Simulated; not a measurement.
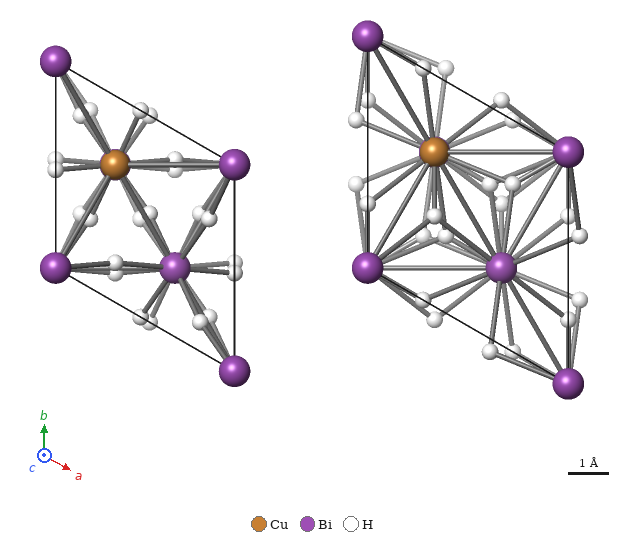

Two geometries of solid CuBiH₃ (built on the rhombohedral perovskite type) (coarse preliminary run), drawn at one scale. One is the start of a relaxation, the other its converged end. A ball-and-stick model of the conventional cell (3 times the calculation's cell), seen along the c axis. Lengths and directions refer to the drawn axes.

These are results of DFT PBE, scalar-relativistic, plane waves, PAW, not measurements. Set-up: plane-wave cutoff 420 eV; k-point mesh 6 × 6 × 6; occupations gaussian; smearing width 0.1 eV; no spin polarisation; cell and atoms relaxed; force threshold 0.04 eV/Å; at most 70 steps.

> Which of the two is the end point?

The right one is the relaxed one. Case: rhombohedral perovskite type (R-3c, No. 167). The energy falls by 7.414 eV per cell of the calculation in 13 accepted moves (16 points after the start). Largest force component: 0.31 eV/Å at the start, 0.0014 eV/Å at the end. Pressure: 32.67 GPa at the start and 0.09 GPa at the end. The line search rejected the trial step at point 7 of the run, counted from 0. The SCF was repeated twice at an unchanged geometry on a basis and grid sized afresh for the cell, which shifted the energy by 48.8 meV per cell of the calculation at most. The largest moves relative to the cell, 1.16 Å, are those of H atoms. Bi and Cu stay in place. The volume changes by +20.7 %, with a = b 5.189 → 5.822 Å (+12.2 %), c 12.683 → 12.160 Å (−4.1 %). Some distances before and after: Cu–H 2.465 → 1.610 Å, Bi–H 1.838 → 2.355 Å, Bi–Cu 3.177 → 3.511 Å, Bi–Cu 3.171 → 3.040 Å. New near contacts form, among them: Cu–H (2.46 → 1.61 Å). The space group stays R-3c (No. 167). Cost: 3.5 min on 1 thread of Arm Neoverse V1, on a shared host, peak memory 0.46 GiB.
